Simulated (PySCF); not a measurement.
CH6ClFSi, SMILES `[SiH3]F.CCl`.

Method: CAM-B3LYP/def2-SVP; geometry: an unrelaxed start of a pair search; program: PySCF. Without diffuse functions Rydberg states are missing, so the states' numbers hold for this basis only.

Cartesian coordinates (Å):

```
Si1     -2.1839    0.4305   -0.1671
F2      -1.5891   -0.9368    0.4445
H3      -1.2237    0.8309   -1.1843
H4      -2.2633    1.3447    0.9610
H5      -3.4758    0.0524   -0.7183
C6       1.7756   -1.0617   -0.2973
Cl7      2.1214    0.6297    0.1292
H8       1.9443   -1.6768    0.5823
H9       2.4384   -1.3530   -1.1058
H10      0.7380   -1.1280   -0.6091
```

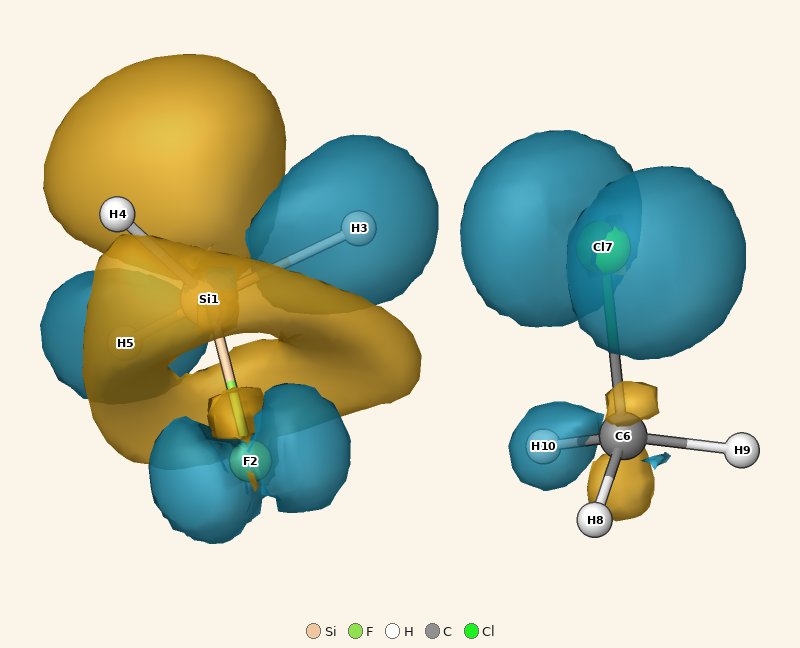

Unrelaxed difference density of S₃ less the ground state (TDA singlet states), ±0.02 e/Å³; yellow: gain, teal: loss.

Q: How does the charge move on excitation?

A: 0.76 e is displaced in all, of which about 0.5 e passes between atoms: Cl7 (0.31 e) and H3 (0.08 e) lose electrons and Si1 (0.37 e) and H4 (0.06 e) gain them. The state: 8.31 eV (149 nm), f = 0.009; the leading pair carries 96 %; hole on Cl7 (34 %), Si1 (19 %) and H3 (16 %), electron on Si1 (56 %), F2 (10 %) and H3, H4 and H5 (7 % each); their centroids lie 1.5 Å apart.

Run time: 120 s on 1 thread of Arm Neoverse V1, on a shared host, peak memory 0.55 GiB.
